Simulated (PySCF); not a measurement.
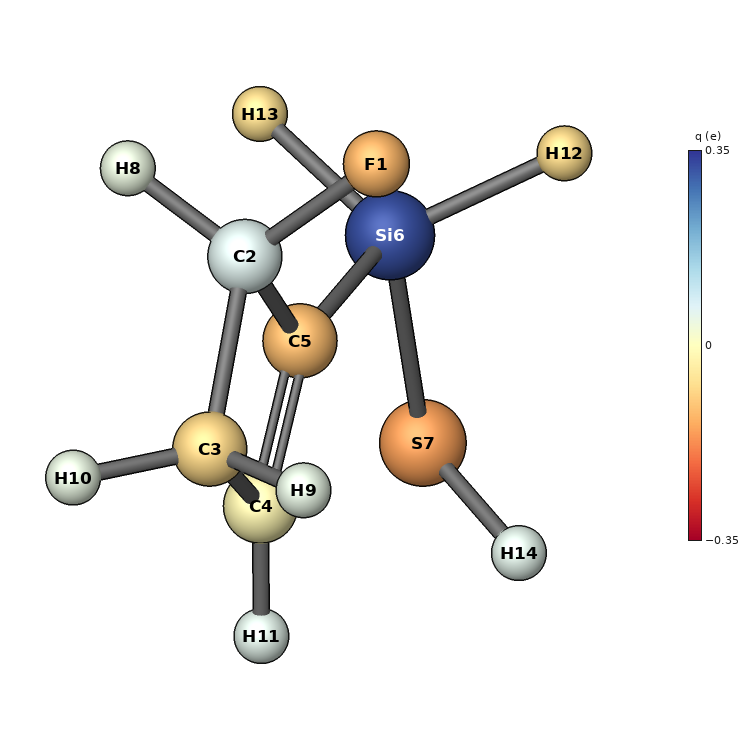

Atoms are coloured by their Hirshfeld charges. Computed geometry: GFN2-xTB optimisation. No frequency run is at hand to confirm it as a minimum. Level of theory: PBE0/pcSseg-1, gas phase (PySCF 2.14.0).

List the Hirshfeld charges.

```json
{"atom": "F1", "value (e)": "−0.12"}
{"atom": "C2", "value (e)": "0.06"}
{"atom": "C3", "value (e)": "−0.08"}
{"atom": "C4", "value (e)": "−0.02"}
{"atom": "C5", "value (e)": "−0.12"}
{"atom": "Si6", "value (e)": "0.32"}
{"atom": "S7", "value (e)": "−0.15"}
{"atom": "H8", "value (e)": "0.04"}
{"atom": "H9", "value (e)": "0.05"}
{"atom": "H10", "value (e)": "0.05"}
{"atom": "H11", "value (e)": "0.06"}
{"atom": "H12", "value (e)": "−0.07"}
{"atom": "H13", "value (e)": "−0.07"}
{"atom": "H14", "value (e)": "0.06"}
```

The geometry is semi-empirical. Around Si such bond lengths and angles can be off by a tenth of an ångström or more and by several degrees, and values that hang on the shape move with them.

Cost: the PBE0/pcSseg-1 NMR shielding run behind this (14 atoms in its input) needed 40 s on one thread of Arm Neoverse N1, with a peak memory of 0.75 GiB. The host was shared with other jobs, which can slow a run.
